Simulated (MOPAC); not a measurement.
**Property calculation, with input and output: C4H4O**

The run: property calculation of C4H4O (2-cyclobutene-1-one), SMILES O=C1C=CC1. Method and program: PM6-D3H4, closed shell, dispersion D3H4 (MOPAC 23.2.5).

The geometry was optimised with PM6-D3H4.

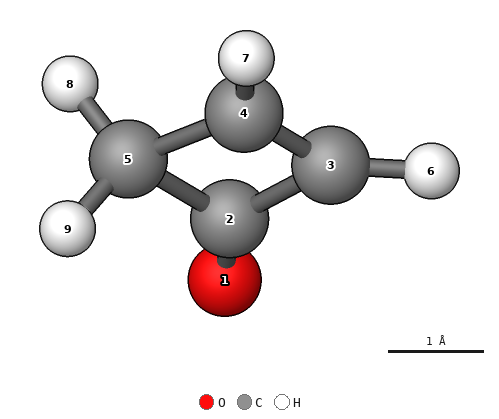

The structure as given in the input (ball-and-stick view, seen at a tilt; atoms are numbered from 1 in the order of the input).

The input (input.mop):
```
LOCALIZE MULLIK ENPART 1SCF PM6-D3H4 AUX(PRECISION=6) THREADS=1
2-cyclobutene-1-one
O=C1C=CC1
O      1.679468 1    -1.208645 1     0.880420 1
C      0.846579 1    -0.519819 1     0.383124 1
C      0.795140 1     0.725147 1    -0.463581 1
C     -0.551240 1     0.708479 1    -0.500331 1
C     -0.710713 1    -0.548718 1     0.347027 1
H      1.581088 1     1.329801 1    -0.845886 1
H     -1.313312 1     1.312948 1    -0.937681 1
H     -1.138756 1    -1.422991 1    -0.171582 1
H     -1.192490 1    -0.405018 1     1.328742 1
```

Command:
```bash
mopac input.mop
```

Output:
```
MOPAC v23.2.5
PM6-D3H4 CALCULATION RESULTS

 *  PM6-D3H4   - CORRECT DISPERSION AND HYDROGEN BOND TERMS USING THE D3H4 METHOD
 *  1SCF       - DO 1 SCF AND THEN STOP
 *  THREADS=1  - MULTI-THREADING NOT USED
 *  AUX        - OUTPUT AUXILIARY INFORMATION
 *  ENPART     - ENERGY TO BE PARTITIONED INTO COMPONENTS
 *  LOCALIZE   - LOCALIZED ORBITALS TO BE PRINTED
 *  MULLIK     - THE MULLIKEN ANALYSIS TO BE PERFORMED
LOCALIZE MULLIK ENPART 1SCF PM6-D3H4 AUX(PRECISION=6) THREADS=1
 2-cyclobutene-1-one
 O=C1C=CC1
   ATOM   CHEMICAL          X               Y               Z
  NUMBER   SYMBOL      (ANGSTROMS)     (ANGSTROMS)     (ANGSTROMS)

     1       O          1.67946800  *  -1.20864500  *   0.88042000  *
     2       C          0.84657900  *  -0.51981900  *   0.38312400  *
     3       C          0.79514000  *   0.72514700  *  -0.46358100  *
     4       C         -0.55124000  *   0.70847900  *  -0.50033100  *
     5       C         -0.71071300  *  -0.54871800  *   0.34702700  *
     6       H          1.58108800  *   1.32980100  *  -0.84588600  *
     7       H         -1.31331200  *   1.31294800  *  -0.93768100  *
     8       H         -1.13875600  *  -1.42299100  *  -0.17158200  *
     9       H         -1.19249000  *  -0.40501800  *   1.32874200  *

          CARTESIAN COORDINATES

    NO.       ATOM           X           Y           Z

     1         O          1.6795     -1.2086      0.8804
     2         C          0.8466     -0.5198      0.3831
     3         C          0.7951      0.7251     -0.4636
     4         C         -0.5512      0.7085     -0.5003
     5         C         -0.7107     -0.5487      0.3470
     6         H          1.5811      1.3298     -0.8459
     7         H         -1.3133      1.3129     -0.9377
     8         H         -1.1388     -1.4230     -0.1716
     9         H         -1.1925     -0.4050      1.3287

           Empirical Formula: C4 H4 O  =     9 atoms

      MOLECULAR POINT GROUP   :   Cs

      RHF CALCULATION, NO. OF DOUBLY OCCUPIED LEVELS = 13

 -------------------------------------------------------------------------------
 LOCALIZE MULLIK ENPART 1SCF PM6-D3H4 AUX(PRECISION=6) THREADS=1
 2-cyclobutene-1-one
 O=C1C=CC1

     1SCF WAS SPECIFIED, SO BFGS WAS NOT USED
     SCF FIELD WAS ACHIEVED

                              PM6-D3H4 CALCULATION

          FINAL HEAT OF FORMATION =          8.66489 KCAL/MOL =      36.25388 KJ/MOL

          COSMO AREA              =        103.77 SQUARE ANGSTROMS
          COSMO VOLUME            =         88.39 CUBIC ANGSTROMS

          IONIZATION POTENTIAL    =         10.363261 EV
          HOMO LUMO ENERGIES (EV) =        -10.363 -0.335
          NO. OF FILLED LEVELS    =         13
          MOLECULAR WEIGHT        =         68.0750         POINT GROUP:  Cs

          MOLECULAR DIMENSIONS (Angstroms)

            Atom       Atom       Distance
            H     7    O     1     4.31517
            H     6    H     9     3.92827
            H     6    H     8     1.76483

          SCF CALCULATIONS        =          1

          WALL-CLOCK TIME         =      0.020 SECONDS
          COMPUTATION TIME        =      0.016 SECONDS

   ATOM   CHEMICAL          X               Y               Z
  NUMBER   SYMBOL      (ANGSTROMS)     (ANGSTROMS)     (ANGSTROMS)

     1       O          1.67946800  *  -1.20864500  *   0.88042000  *
     2       C          0.84657900  *  -0.51981900  *   0.38312400  *
     3       C          0.79514000  *   0.72514700  *  -0.46358100  *
     4       C         -0.55124000  *   0.70847900  *  -0.50033100  *
     5       C         -0.71071300  *  -0.54871800  *   0.34702700  *
     6       H          1.58108800  *   1.32980100  *  -0.84588600  *
     7       H         -1.31331200  *   1.31294800  *  -0.93768100  *
     8       H         -1.13875600  *  -1.42299100  *  -0.17158200  *
     9       H         -1.19249000  *  -0.40501800  *   1.32874200  *

                             CARTESIAN COORDINATES

   1    O        1.679468000    -1.208645000     0.880420000
   2    C        0.846579000    -0.519819000     0.383124000
   3    C        0.795140000     0.725147000    -0.463581000
   4    C       -0.551240000     0.708479000    -0.500331000
   5    C       -0.710713000    -0.548718000     0.347027000
   6    H        1.581088000     1.329801000    -0.845886000
   7    H       -1.313312000     1.312948000    -0.937681000
   8    H       -1.138756000    -1.422991000    -0.171582000
   9    H       -1.192490000    -0.405018000     1.328742000

           Empirical Formula: C4 H4 O  =     9 atoms

      MOLECULAR POINT GROUP   :   Cs

                  EIGENVALUES
 -32.34997 -30.87979 -23.59607 -21.97355 -18.38350 -16.78271 -16.31037 -15.96225
 -13.94321 -13.76672 -12.92701 -10.90475 -10.36326  -0.33478   1.14149   2.20958
   3.11943   3.28388   4.39948   5.09188   5.11793   5.40879   5.68651   5.87901

              NET ATOMIC CHARGES AND DIPOLE CONTRIBUTIONS

  ATOM NO.   TYPE          CHARGE      No. of ELECS.   s-Pop       p-Pop
    1          O          -0.423696        6.4237     1.84290     4.58079
    2          C           0.565617        3.4344     1.11496     2.31942
    3          C          -0.374783        4.3748     1.15232     3.22246
    4          C           0.005222        3.9948     1.12908     2.86570
    5          C          -0.484324        4.4843     1.13119     3.35314
    6          H           0.189439        0.8106     0.81056
    7          H           0.154699        0.8453     0.84530
    8          H           0.183913        0.8161     0.81609
    9          H           0.183913        0.8161     0.81609
 DIPOLE           X         Y         Z       TOTAL
 POINT-CHG.    -2.506     1.607    -1.180     3.203
 HYBRID        -0.084    -0.066     0.042     0.115
 SUM           -2.590     1.541    -1.138     3.221

          ATOMIC ORBITAL ELECTRON POPULATIONS

     Atom    s        px        py        pz
    1  O   1.84290   1.57317   1.53392   1.47370
    2  C   1.11496   0.84205   0.78203   0.69534
    3  C   1.15232   1.04999   1.08585   1.08662
    4  C   1.12908   1.00835   0.94946   0.90790
    5  C   1.13119   1.12436   1.08707   1.14171
    6  H   0.81056
    7  H   0.84530
    8  H   0.81609
    9  H   0.81609

          NUMBER OF ITERATIONS =   9
          LOCALIZATION VALUE =   7.435411383

 NUMBER OF CENTERS  LMO ENERGY     COMPOSITION OF ORBITALS
                                   (AS PERCENT OF THE LMO)

  1    1.9618        -26.99383   O  1 57.72   C  2 42.02
  2    1.0187        -22.12465   O  1 99.08
  3    2.0120        -21.41081   C  3 50.33   C  4 49.37
  4    2.0185        -19.33297   C  3 52.31   C  2 47.09
  5    1.9597        -18.92971   C  4 57.80   H  7 41.97
  6    1.9391        -18.46878   C  3 59.43   H  6 40.31
  7    2.0078        -18.26524   C  5 54.02   C  2 45.42
  8    2.0177        -18.25588   C  5 50.75   C  4 48.79
  9    1.9694        -17.63602   C  5 58.54   H  9 40.63
 10    1.9694        -17.63598   C  5 58.54   H  8 40.63
 11    1.6904        -14.74738   O  1 71.67   C  2 27.90
 12    1.1777        -12.69712   O  1 91.98   C  2  5.09   C  5  1.61   C  3  1.30
 13    2.1020        -11.64479   C  3 54.13   C  4 42.66   C  2  2.61

                     LOCALIZED ORBITALS

    ROOT NO.    1           2           3           4           5           6

           -26.99383   -22.12465   -21.41081   -19.33297   -18.92971   -18.46878

  S  O   1  -0.31548     0.90624    -0.01061     0.00845    -0.00238     0.00038
 PX  O   1   0.48384     0.27474     0.01666    -0.01367     0.00495    -0.00381
 PY  O   1  -0.40013    -0.24907    -0.01347     0.01554    -0.00473    -0.00019
 PZ  O   1   0.28887     0.17886     0.00974    -0.01104     0.00339    -0.00000

  S  C   2  -0.42530    -0.04968     0.02468    -0.44413     0.02563    -0.01902
 PX  C   2  -0.34176     0.03094     0.01767    -0.09620    -0.00239     0.01892
 PY  C   2   0.28384    -0.02827    -0.01512    -0.42707     0.00802     0.00201
 PZ  C   2  -0.20487     0.02029     0.01089     0.28639    -0.00553    -0.00069

  S  C   3   0.02145     0.02505    -0.42583    -0.37221    -0.02217     0.49869
 PX  C   3   0.00506     0.01039     0.55664    -0.15532     0.00006     0.43546
 PY  C   3  -0.02189    -0.03550    -0.08081     0.49419     0.01520     0.33388
 PZ  C   3   0.01503     0.02446     0.07470    -0.34091    -0.01031    -0.21104

  S  C   4  -0.01050    -0.00057    -0.42564     0.01080     0.49765    -0.02140
 PX  C   4  -0.00481     0.00032    -0.55085    -0.00837    -0.41360     0.00495
 PY  C   4   0.00254    -0.00203    -0.08678     0.02359     0.32328     0.01736
 PZ  C   4  -0.00189     0.00139     0.03922    -0.01630    -0.23412    -0.01161

  S  C   5   0.01858     0.01814     0.01033     0.03656    -0.01797     0.01949
 PX  C   5   0.02757     0.03908    -0.01081     0.03669    -0.01206     0.01460
 PY  C   5  -0.00455    -0.00706     0.00193    -0.00119    -0.00457     0.01445
 PZ  C   5   0.00407     0.00619    -0.00170     0.00212     0.00267    -0.00928

  S  H   6  -0.00606    -0.00250     0.01303     0.01480     0.00694     0.63487

  S  H   7   0.00666     0.00651     0.02043    -0.03408     0.64784     0.00755

  S  H   8  -0.00471    -0.00067    -0.01184    -0.01181     0.00527    -0.00015

  S  H   9  -0.00471    -0.00067    -0.01184    -0.01181     0.00527    -0.00015

    ROOT NO.    7           8           9          10          11          12

           -18.26524   -18.25588   -17.63602   -17.63598   -14.74738   -12.69712

  S  O   1  -0.00847     0.01114     0.00064     0.00064     0.00000     0.01656
 PX  O   1   0.02289    -0.01680    -0.00001    -0.00124    -0.02507     0.68925
 PY  O   1  -0.01097     0.01510    -0.00949     0.01374     0.47520     0.56286
 PZ  O   1   0.00826    -0.01085    -0.01858     0.01565     0.70021    -0.35732

  S  C   2   0.41744    -0.02830    -0.00908    -0.00908    -0.00000    -0.00566
 PX  C   2  -0.51509    -0.02274    -0.00630    -0.00290    -0.01564     0.16488
 PY  C   2  -0.10770     0.01065     0.02486    -0.03972     0.29648     0.13014
 PZ  C   2   0.05466    -0.00803     0.05245    -0.04270     0.43687    -0.08242

  S  C   3  -0.04004    -0.01243     0.01002     0.01002     0.00000    -0.06376
 PX  C   3  -0.01636    -0.00352    -0.00236    -0.00479    -0.00019    -0.02184
 PY  C   3   0.03033    -0.01866    -0.02866     0.01750     0.00367     0.07595
 PZ  C   3  -0.02118     0.01254    -0.03034     0.03767     0.00541    -0.05233

  S  C   4  -0.00855     0.36714    -0.00883    -0.00883    -0.00000     0.00064
 PX  C   4   0.01713    -0.16964    -0.00681    -0.00402     0.00183     0.00638
 PY  C   4  -0.00658    -0.47406     0.02426    -0.02872    -0.03474     0.00630
 PZ  C   4   0.00509     0.31562     0.04036    -0.03773    -0.05120    -0.00404

  S  C   5   0.33248     0.33953     0.40803     0.40802     0.00000     0.06312
 PX  C   5   0.64306    -0.04791    -0.27097    -0.23868     0.00006     0.10885
 PY  C   5  -0.09307     0.51591     0.10482    -0.50717    -0.00103    -0.01076
 PZ  C   5   0.08617    -0.35176     0.57835    -0.32361    -0.00152     0.01119

  S  H   6   0.02604     0.03236    -0.00168    -0.00168     0.00000     0.00217

  S  H   7   0.02318    -0.02502     0.00531     0.00531     0.00000    -0.00291

  S  H   8  -0.00088    -0.00225     0.01281     0.63741     0.01389     0.00066

  S  H   9  -0.00088    -0.00225     0.63741     0.01281    -0.01389     0.00066

    ROOT NO.   13

           -11.64479

  S  O   1  -0.00000
 PX  O   1   0.00177
 PY  O   1  -0.03353
 PZ  O   1  -0.04940

  S  C   2  -0.00000
 PX  C   2  -0.00477
 PY  C   2   0.09066
 PZ  C   2   0.13359

  S  C   3   0.00000
 PX  C   3  -0.02171
 PY  C   3   0.41297
 PZ  C   3   0.60855

  S  C   4  -0.00000
 PX  C   4  -0.01928
 PY  C   4   0.36658
 PZ  C   4   0.54024

  S  C   5   0.00000
 PX  C   5  -0.00049
 PY  C   5   0.00943
 PZ  C   5   0.01389

  S  H   6  -0.00000

  S  H   7   0.00000

  S  H   8   0.03245

  S  H   9  -0.03245

          BONDING CONTRIBUTION OF EACH M.O.

  1.9296  0.0535  2.0016  1.8903  1.9418  1.9246  1.8675  2.0013  1.9508  1.9508
  1.5772  0.4610  2.0313 -1.8545 -1.8037 -2.1768 -2.0606 -2.0355 -1.9503 -1.9648
 -1.9347 -1.9431 -1.9246 -1.9327

            For more detail of energy partitioning, add keyword 'LARGE'

                    Total contribution from hydrogen bonds:         0.000 disp.:   -0.652 Tot:    -0.652 kcal/mol

***  SUMMARY OF ENERGY PARTITION  ***
 ---------------------------------------
     ONE-CENTER TERMS

 ELECTRON-NUCLEAR  (ONE-ELECTRON)        -1229.7120 EV
 ELECTRON-ELECTRON (TWO-ELECTRON)          526.6801 EV

 TOTAL OF ONE-CENTER TERMS                -703.0319 EV
 ---------------------------------------
     TWO-CENTER TERMS

 RESONANCE ENERGY                         -126.6240 EV
 EXCHANGE ENERGY                           -55.7673 EV

 EXCHANGE + RESONANCE ENERGY:             -182.3913 EV

 ELECTRON-ELECTRON REPULSION              1736.3341 EV
 ELECTRON-NUCLEAR ATTRACTION             -3534.4440 EV
 NUCLEAR-NUCLEAR REPULSION                1849.6834 EV

 TOTAL ELECTROSTATIC INTERACTION            51.5734 EV

 GRAND TOTAL OF TWO-CENTER TERMS          -130.8178 EV
 ---------------------------------------
 ETOT (EONE + ETWO)                       -833.8498 EV

           MULLIKEN POPULATION ANALYSIS

        MULLIKEN POPULATIONS AND CHARGES

      NO.  ATOM   POPULATION      CHARGE
        1    O     6.449214     -0.449214
        2    C     3.404001      0.595999
        3    C     4.442619     -0.442619
        4    C     4.041461     -0.041461
        5    C     4.592518     -0.592518
        6    H     0.747143      0.252857
        7    H     0.793749      0.206251
        8    H     0.764649      0.235351
        9    H     0.764647      0.235353

 *                    *
 * JOB ENDED NORMALLY *
 *                    *

 TOTAL JOB TIME:             0.04 SECONDS

 == MOPAC DONE ==
```

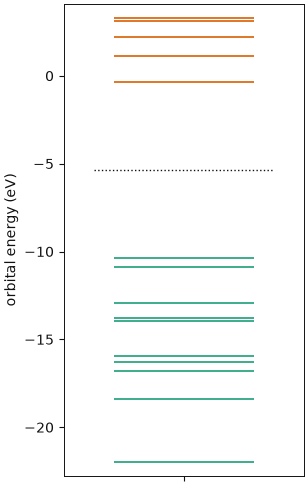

Orbital energies near the frontier; the dotted line parts filled from empty levels, and levels within 0.02 eV of each other stand side by side. Highest filled −10.36 eV, lowest empty −0.33 eV, 10.03 eV apart.

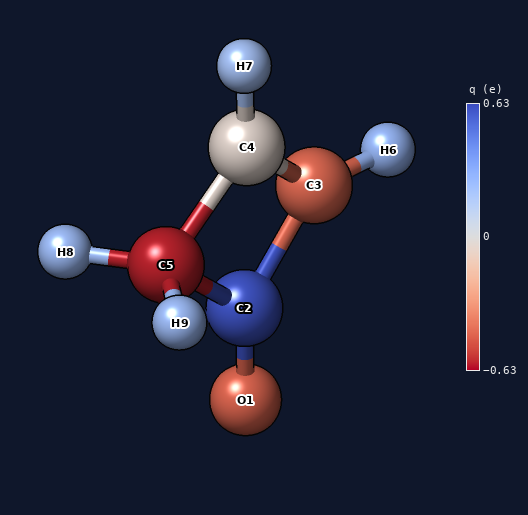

Mulliken charges, as the colour of each atom (ball-and-stick view, seen at a tilt; atoms are numbered from 1 in the order of the input). By element: O −0.45, C −0.59 to +0.60 and H +0.21 to +0.25 e.

Key numbers:

```json
{"quantity": "outcome", "value": "converged"}
{"quantity": "heat of formation", "value": "8.66 kcal/mol"}
{"quantity": "basis functions", "value": "24"}
{"quantity": "HOMO", "value": "−10.36 eV"}
{"quantity": "LUMO", "value": "−0.34 eV"}
{"quantity": "dipole moment", "value": "3.22 D"}
{"quantity": "hardware", "value": "1 thread of Arm Neoverse N1, 16 GiB of memory available, shared host"}
{"quantity": "peak memory", "value": "0.11 GiB"}
```

Remarks:

MOPAC's energies along a path are heats of formation.
